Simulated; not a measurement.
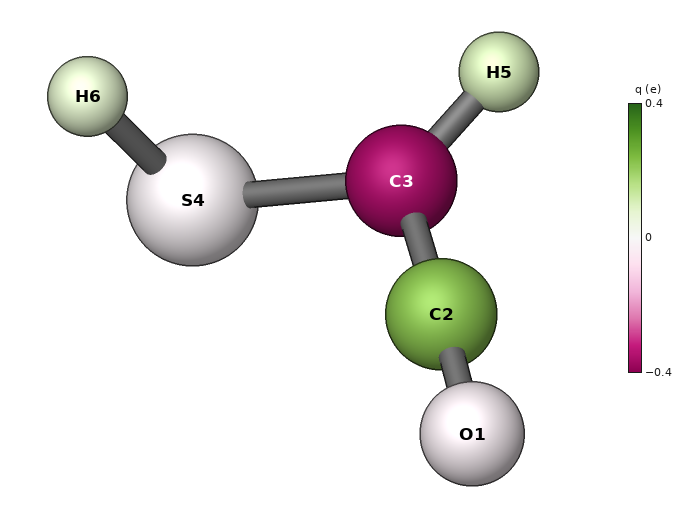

Atoms are coloured by their Mulliken charges. The computed structure is the end point of a PBE-D4/def2-SVP optimisation. No frequency run is at hand to confirm it as a minimum. Level of theory: RKS PBE-D4/def2-SVP.

List the Mulliken charges.

```json
{"atom": "O1", "value (e)": "−0.03"}
{"atom": "C2", "value (e)": "0.22"}
{"atom": "C3", "value (e)": "−0.36"}
{"atom": "S4", "value (e)": "−0.02"}
{"atom": "H5", "value (e)": "0.10"}
{"atom": "H6", "value (e)": "0.08"}
```

Mulliken values depend strongly on the basis set and can even reverse the polarity of a bond.

Run time: the run behind this (6 atoms in its input) needed 4.2 s of wall time on 2 threads of Intel Xeon 6975P-C. The host was shared with other jobs. The program was a development build.
